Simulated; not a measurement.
Single-point calculation of CoSn

The run: single-point calculation of CoSn (F-43m, 2 atoms in the cell). Method and program: DFT, PBE, plane waves, PAW, no spin polarisation.

The structure was made by swapping elements on the sites of another compound; it need not be a known phase. Figures and captions count atoms from 1; the log counts them from 0 in places.

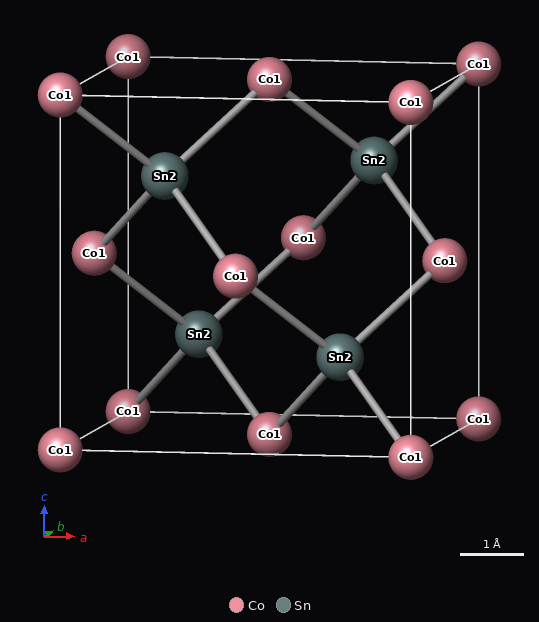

The structure as given in the input (ball-and-stick view of the cell 4 times as large as that of the calculation, set on its symmetry axes, seen slightly off an axis; atoms are numbered from 1 in the order of the input).

Input file:
```yaml
crystal:
  lattice:
    - [0.0, 2.8638362972, 2.8638362972]
    - [2.8638362972, 0.0, 2.8638362972]
    - [2.8638362972, 2.8638362972, 0.0]
  atoms:
    - { symbol: Co, position: [0.0, 0.0, 0.0] }
    - { symbol: Sn, position: [0.25, 0.25, 0.25] }
basis:
  ecutwfc: 420
kpoints:
  mp_grid: { grid: [16, 16, 16] }
hamiltonian:
  xc: pbe
scf:
  occupations: { method: gaussian, width: 0.1 }
  convergence: { dr2_threshold: 1.0e-08 }
  mixing: { preconditioner: local_kerker }
output:
  forces: true
  eigenvalues: true
  stress: true
```

Launch command:
```bash
dft run input.yaml --threads 1 --pin off --max-ram 2560MiB --backend cpu --events-out ev --progress --plain --runs-dir out
```

Log:
```
Warning: output.stress: scf.convergence.dr2_threshold = 1e-8 eV is looser than the 2e-10 eV advised for a printed stress (1e-10 eV for each atom of the cell: 2). What an SCF threshold leaves in a stress goes as its square root, and in the free energy as the threshold itself, and one threshold admits the most on a small cell: of the crystals measured, under no hybrid functional and no lock of the moments, on runs that ended without the residual-converged pass, on stresses that held no estimate of that error, the worst erred by over 100 MPa in a component at 1e-7 eV an atom and by under 5 at 1e-10. Set scf.convergence.dr2_threshold to 2e-10 eV or tighter. The threshold is an SCF's pass mark: one that does not reach it within its budget of iterations ends unconverged, or closes short of it on a stop that the run arms, and scf.convergence.dr2_threshold's page says what that costs each kind of run
Engine: dft, x86_64-unknown-linux-gnu
Pseudopotentials: kind: paw
Pseudopotential: Co, paw, valence charge 17, recommended cutoff 420 eV (normal), Co.paw
Pseudopotential: Sn, paw, valence charge 14, recommended cutoff 420 eV (normal), Sn.paw
Functional definition: PBE
  parameter kappa = 0.804
  parameter beta = 0.06672455060314922
  exchange = pbe_x(kappa = kappa, mu = beta*pi^2/3)
  correlation = pbe_c(beta = beta)
Crystal: 2 atoms, lattice volume = 46.976 Å³
Basis set: ecut = 420 eV, 941 PW (Γ), exchange–correlation on 60×60×60 points (8 copies of the dense FFT grid, shifted against one another)
Bands: 20, of which v1, the nominal top of the filled ones, is band 16 counted from 1 (15 counted from 0)
Symmetry: 24 space group operations
Space group: F-43m (ITA 216), of the structure as read, at distance tolerance 3.6e-5 Å
k-points: 145 of 4096 (time reversal used)
Non-local potential: Co, projectors of the file, l = 0: 3, l = 1: 2, l = 2: 3, l = 3: 1
Non-local potential: Sn, projectors of the file, l = 0: 2, l = 1: 2, l = 2: 2, l = 3: 2
PAW form: soft (Blöchl's): semilocal exchange-correlation on the pseudo side does not see the compensation charge
PAW one-centre angular grid: Co, 590 points (default); XC on 64 Gauss nodes
PAW one-centre angular grid: Sn, 590 points (default); XC on 64 Gauss nodes
Initial density: superposition of atomic densities (neutral atoms: chi_scale 0, normalization atom), corrected by the library's trained network
Initial wavefunctions: pseudopotential atomic-orbital guess
Functional: x = pbe(κ = 0.804, μ = 0.2195149727645171), c = pbe(β = 0.06672455060314922)
SCF iter   1: F=—  HF=-11148.856461 eV  |F-HF|=—  |Δ(HF+E_count)|=         —  Δρ=1.04e-2  dr2=4.08e-2  ethr=1.77e-3  ⟨swp⟩=5.4  Hψ=13013  notcnv=0
SCF iter   2: F=—  HF=-11148.868113 eV  |F-HF|=—  |Δ(HF+E_count)|=   1.17e-2  Δρ=2.37e-2  dr2=1.83e-1  ethr=1.32e-4  ⟨swp⟩=2.0  Hψ=5394  notcnv=0  defer=50
SCF iter   3: F=—  HF=-11148.853781 eV  |F-HF|=—  |Δ(HF+E_count)|=   1.43e-2  Δρ=1.16e-3  dr2=6.17e-4  ethr=1.32e-4  ⟨swp⟩=2.0  Hψ=4125  notcnv=0  defer=50
SCF iter   4: F=—  HF=-11148.853885 eV  |F-HF|=—  |Δ(HF+E_count)|=   1.04e-4  Δρ=9.33e-4  dr2=3.08e-4  ethr=1.99e-6  ⟨swp⟩=2.3  Hψ=4116  notcnv=0  defer=50
SCF iter   5: F=—  HF=-11148.853877 eV  |F-HF|=—  |Δ(HF+E_count)|=   7.72e-6  Δρ=5.45e-4  dr2=9.47e-5  ethr=9.93e-7  ⟨swp⟩=1.0  Hψ=2849  notcnv=0  defer=50
SCF iter   6: F=—  HF=-11148.853870 eV  |F-HF|=—  |Δ(HF+E_count)|=   7.28e-6  Δρ=6.88e-5  dr2=1.20e-6  ethr=3.05e-7  ⟨swp⟩=1.0  Hψ=2849  notcnv=0  defer=50
SCF iter   7: F=—  HF=-11148.853853 eV  |F-HF|=—  |Δ(HF+E_count)|=   1.69e-5  Δρ=2.55e-5  dr2=2.62e-7  ethr=3.86e-9  ⟨swp⟩=2.0  Hψ=4578  notcnv=0  defer=50
SCF iter   8: F=—  HF=-11148.853853 eV  |F-HF|=—  |Δ(HF+E_count)|=   1.60e-8  Δρ=7.26e-6  dr2=2.00e-8  ethr=8.44e-10  ⟨swp⟩=1.0  Hψ=2849  notcnv=0  defer=50
SCF iter   9: F=-11148.853853 eV  HF=-11148.853853 eV  |F-HF|=1.93e-10  |Δ(HF+E_count)|=   1.64e-9  Δρ=6.62e-7  dr2=1.99e-10  ethr=3.23e-11  ⟨swp⟩=5.8  Hψ=9703  notcnv=0
SCF 1 converged in 9 iterations: F = -11148.853853 eV  dr2 = 1.99e-10
  greatest PAW one-centre occupation: 1.001 electrons in one spin orbital (limit 2), on the Co atom at site 0 (counted from 0), in its partial waves of l = 1
SCF converged after 9 iterations
Free energy (F): -11148.853853 eV
Harris-Foulkes:  -11148.853853 eV  (|F-HF|=1.93e-10)
Internal energy: -11148.845609 eV  (E = F + TS)
E sigma→0 (E₀):  -11148.849731 eV
Entropy (-TS):   -0.008243 eV (-4.122 meV/atom)
Fermi energy:    9.075044 eV
--- Per-component energies (eV) ---
  E_band       = -483.673374
  E_kinetic    = 643.197427
  E_local      = -5097.434137  (includes V_loc(G=0)·N_el)
  E_nonlocal   = 431.101283
  E_hartree    = 2348.436504
  E_xc         = -539.293213
  E_vxc        = -298.253476  (∫ρ·V_xc dr)
  E_paw        = -5659.828439  (= ΣΔE_a)
  E_vpaw       = -859.156353  (= ΣTr[D̂ρ^β])
  E_aug_tail   = 0.000062  (compensation charges beyond the density's cutoff)
  E_ewald      = -3275.025096
  E_smearing   = -0.008243  (= −TS)
  E_closure    = -0.000000  (closes the sum)
  Σ components = -11148.853853   (vs F -11148.853853, Δ=0.00e0)
--- Forces (eV/Å), atoms counted from 1 ---
  atom   1  Co     0.00000000     0.00000000     0.00000000
  atom   2  Sn    -0.00000000     0.00000000     0.00000000
  max |Σ_I F_I| component: 1.16e-16 eV/Å
--- Stress (GPa, compression-positive) ---
       -0.000558       0.000000       0.000000
       -0.000000      -0.000558      -0.000000
        0.000000      -0.000000      -0.000558
  P = ⅓ Tr σ = -0.0006 GPa (-0.006 kbar)
--- Band table (eV; the first three rows and the last of 145) ---
  k-point 0: bands = ["-84.7996", "-48.1453", "-48.1453", "-48.1453", "-11.6146", "-11.6146", "-11.6146", "-11.5630", "-11.5630", "0.1305", "7.5949", "7.5949", "7.5949", "8.5345", "8.5345", "14.6011", "14.6011", "14.6011", "16.3450", "16.4158"]
  k-point 1: bands = ["-84.7996", "-48.1454", "-48.1453", "-48.1453", "-11.6146", "-11.6141", "-11.6141", "-11.5628", "-11.5628", "0.1791", "7.5604", "7.6039", "7.6039", "8.5303", "8.5303", "13.8661", "14.4342", "14.4342", "16.2933", "16.6048"]
  k-point 2: bands = ["-84.7995", "-48.1454", "-48.1453", "-48.1453", "-11.6147", "-11.6127", "-11.6127", "-11.5625", "-11.5625", "0.3232", "7.4562", "7.6287", "7.6287", "8.5200", "8.5200", "12.6550", "14.0723", "14.0723", "16.1432", "17.0023"]
  k-point 144: bands = ["-84.7995", "-48.1458", "-48.1456", "-48.1454", "-11.6114", "-11.6096", "-11.5876", "-11.5670", "-11.5521", "2.9215", "6.7220", "6.7980", "8.1987", "8.5257", "8.5431", "8.6898", "9.1344", "9.9351", "17.2883", "17.8735"]
```

Summary:

- outcome: converged
- space group (tolerance 0.01 Å): F-43m (216)
- electrons treated: 31
- free energy: −11148.8539 eV
- Fermi energy: 9.075 eV
- gap on the k-point mesh: none (metallic)
- pressure: 0.00 GPa
- largest force (length of the vector): under 0.001 eV/Å
- hardware: 1 thread of Intel Xeon (Granite Rapids), 192 GiB of memory available, shared host
- wall time: 5.9 s
- peak memory: 0.48 GiB

Settings chosen away from the usual ones: scf.convergence.dr2_threshold set to 1e-08; scf.mixing.preconditioner set to local_kerker. The program warns: the SCF threshold is looser than advised for the printed stress. The run has no spin polarisation, so a magnetic state may lie lower.
